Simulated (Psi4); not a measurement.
**CaI (SMILES [Ca][I]): UHF/def2-SV(P) (core potential, sweep point 1)**

What is the vertical ionisation energy of CaI at UHF/def2-SV(P) (core potential, sweep point 1)? 

Program for the calculation: Psi4 1.11.

## 1. The molecule

The species is CaI (2 atoms), meant as a doublet with charge 0. SMILES: `[Ca][I]`. The shape comes from GFN2-xTB, which is rough for such elements, and wasn't checked as a minimum.

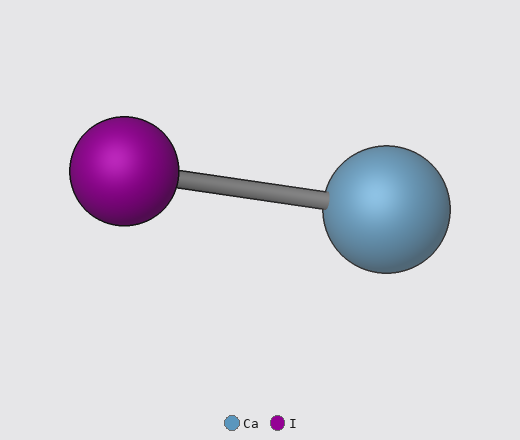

Viewed from a chosen angle; calcium blue, iodine purple.

## 2. A single-point energy at UHF/def2-SV(P) (core potential, sweep point 1)

job.inp

```
memory 1600 mb

molecule m {
  0 2
  Ca     0.000000     0.000000     0.000000
  I      0.000000     0.000000     2.927200
  symmetry c1
}

set {
  basis def2-SV(P)
  reference uhf
  puream true
  scf_type pk
  maxiter 150
}

energy_value, wavefunction = energy("hf", return_wfn=True)
```

Command:

```
$ psi4 -n 1 job.inp job.out
```

job.out:

```text
[...]
    !!!  WARNING: ECP capability is in beta. Please check occupations closely.  !!!
[...]
  Running in c1 symmetry.
[...]
  Nuclear repulsion =   90.389657466179287
[...]
  Multiplicity = 2
[...]
  Nalpha       = 23
  Nbeta        = 22
[...]
    Number of basis functions: 50
[...]
   @UHF iter   1:  -973.19408630799921   -3.71197e+00   9.92346e-03 ADIIS/DIIS
[...]
   @UHF iter  10:  -973.40968727943005   -1.07541e-08   3.99623e-07 DIIS
[...]
   @S^2 Observed:                7.507387368E-01
[...]
    Orbital Energies [Eh]
    ---------------------
    Alpha Occupied:
       1A   -149.380311     2A    -16.845251     3A    -13.656240
       4A    -13.656137     5A    -13.656137     6A     -7.672991
       7A     -5.523440     8A     -5.520340     9A     -5.520340
      10A     -2.273626    11A     -2.217368    12A     -2.216163
      13A     -2.216163    14A     -2.213403    15A     -2.213403
      16A     -1.371829    17A     -1.371829    18A     -1.371490
      19A     -0.825337    20A     -0.367386    21A     -0.332191
      22A     -0.332191    23A     -0.226593
    Alpha Virtual:
      24A      0.047413    25A      0.047413    26A      0.058987
[...]
  @UHF Final Energy:  -973.40968727943005
   => Energetics <=
    Nuclear Repulsion Energy =             90.3896574661792869
    One-Electron Energy =               -1625.9103335127529135
    Two-Electron Energy =                 562.1109887671436809
    Total Energy =                       -973.4096872794300452
  UHF NO Occupations:
  HONO-2 :   21  A 1.9999331
  HONO-1 :   22  A 1.9998062
[...]
 Multipole Moments:
 ------------------------------------------------------------------------------------
     Multipole            Electronic (a.u.)      Nuclear  (a.u.)        Total (a.u.)
 ------------------------------------------------------------------------------------
 L = 1.  Multiply by 2.5417464519 to convert [e a0] to [Debye]
 Dipole X            :         -0.0000017            0.0000000           -0.0000017
 Dipole Y            :          0.0000001            0.0000000            0.0000001
 Dipole Z            :         48.8441813          -51.0183281           -2.1741468
 Magnitude           :                                                    2.1741468
[...]
```

Run time: 1.7 s. Hardware: 1 thread of Intel Xeon 6975P-C (Granite Rapids), shared host; peak memory 0.21 GiB.

## 3. The singlet cation, same level

cai.in

```
memory 1600 mb

molecule m {
  1 1
  Ca     0.000000     0.000000     0.000000
  I      0.000000     0.000000     2.927200
  symmetry c1
}

set {
  basis def2-SV(P)
  reference rhf
  puream true
  scf_type pk
}

E = energy("hf")
```

Command:

```
$ psi4 -i cai.in -o cai.out -n 1
```

cai.out, cut to the lines that bear on the results:

```text
[...]
    !!!  WARNING: ECP capability is in beta. Please check occupations closely.  !!!
[...]
  Running in c1 symmetry.
[...]
  Nuclear repulsion =   90.389657466179287
[...]
  Multiplicity = 1
[...]
  Nalpha       = 22
  Nbeta        = 22
[...]
    Number of basis functions: 50
[...]
   @RHF iter   1:  -973.03491734194392   -3.55280e+00   9.19560e-03 DIIS/ADIIS
[...]
   @RHF iter   8:  -973.19215220468050   -5.11093e-08   3.44875e-07 DIIS
[...]
    Orbital Energies [Eh]
    ---------------------
    Doubly Occupied:
       1A   -149.631692     2A    -17.090787     3A    -13.903808
       4A    -13.903666     5A    -13.903666     6A     -7.831457
       7A     -5.682770     8A     -5.678215     9A     -5.678215
      10A     -2.507818    11A     -2.376993    12A     -2.375162
      13A     -2.375162    14A     -2.370619    15A     -2.370619
      16A     -1.610026    17A     -1.610026    18A     -1.606586
      19A     -0.976782    20A     -0.516720    21A     -0.481059
      22A     -0.481059
[...]
  @RHF Final Energy:  -973.19215220468050
   => Energetics <=
    Nuclear Repulsion Energy =             90.3896574661792869
    One-Electron Energy =               -1617.2378573369596779
    Two-Electron Energy =                 553.6560476660999939
    Total Energy =                       -973.1921522046804967
[...]
 Multipole Moments:
 ------------------------------------------------------------------------------------
     Multipole            Electronic (a.u.)      Nuclear  (a.u.)        Total (a.u.)
 ------------------------------------------------------------------------------------
 L = 1.  Multiply by 2.5417464519 to convert [e a0] to [Debye]
 Dipole X            :          0.0000001            0.0000000            0.0000001
 Dipole Y            :          0.0000000            0.0000000            0.0000000
 Dipole Z            :         44.0737594          -51.0183281           -6.9445687
 Magnitude           :                                                    6.9445687
[...]
```

It took 1.6 s on 1 thread of Intel Xeon 6975P-C (Granite Rapids), shared host; peak memory 0.21 GiB.

## 4. Summary of results

At UHF/def2-SV(P) (core potential, sweep point 1):

| quantity | value |
| --- | --- |
| doublet CaI: total energy | -973.40969 Eh |
| doublet CaI: dipole moment | 5.53 D |
| doublet CaI: HOMO energy (highest over α and β) | -6.17 eV |
| doublet CaI: LUMO energy (lowest over α and β) | -0.15 eV |
| doublet CaI: ⟨S²⟩ | 0.751 |
| singlet cation: total energy | -973.19215 Eh |
| singlet cation: HOMO energy | -13.09 eV |
| singlet cation: LUMO energy | -5.66 eV |
| singlet cation: HOMO–LUMO gap | 7.43 eV |
| vertical ionisation energy (to the singlet cation) | 5.919 eV |

What this shows: The vertical ionisation energy comes to 5.92 eV (137 kcal/mol). Only the singlet of the ionised species was computed; a triplet could lie lower.
